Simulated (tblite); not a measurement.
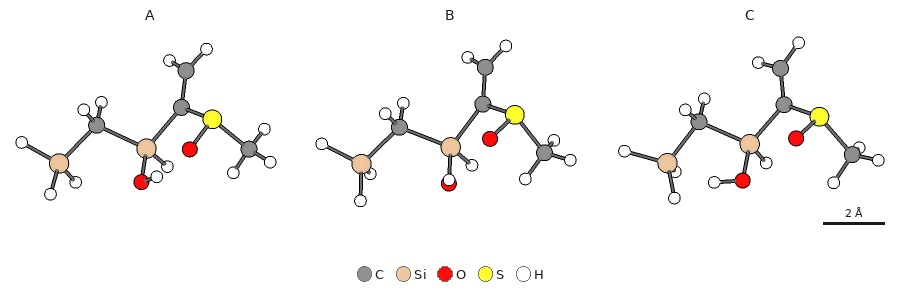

3 geometries from one relaxation of C₄H₁₂O₂SSi₂, in shuffled order. Style: ball-and-stick. Shown at a tilt.

Computed with GFN2-xTB geometry optimisation, gas phase (tblite 0.8.0). 

Order the frames from highest to lowest energy.

Answer. C, B, A. They are steps 0, 32, 136, at +27.0 kcal/mol, +3.65 kcal/mol relative to the last. After 136 geometry steps the energy has fallen by 27.0 kcal/mol. An H atom moves most after the best rigid fit: 1.51 Å. Largest moves by element: H 1.51 Å, O 0.45 Å, S 0.30 Å, Si 0.28 Å, C 0.22 Å. Among the contacts that change: O–Si 1.699 → 1.610 Å, O–S 1.549 → 1.482 Å, C–Si 1.859 → 1.906 Å, C–H 1.124 → 1.084 Å. Bond angles that change, for instance: C–S–C 105.6° → 94.2°, C–C–Si 117.0° → 127.6°, H–C–H 114.4° → 106.5°. Groups turn about O–Si by about 120°, C–Si by about 20°.

Cost: the GFN2-xTB geometry optimisation behind this (21 atoms in its input) took 2.5 s of wall time on one thread of Arm Neoverse N1, with a peak memory of 0.18 GiB. The host was shared, so the time is rough.
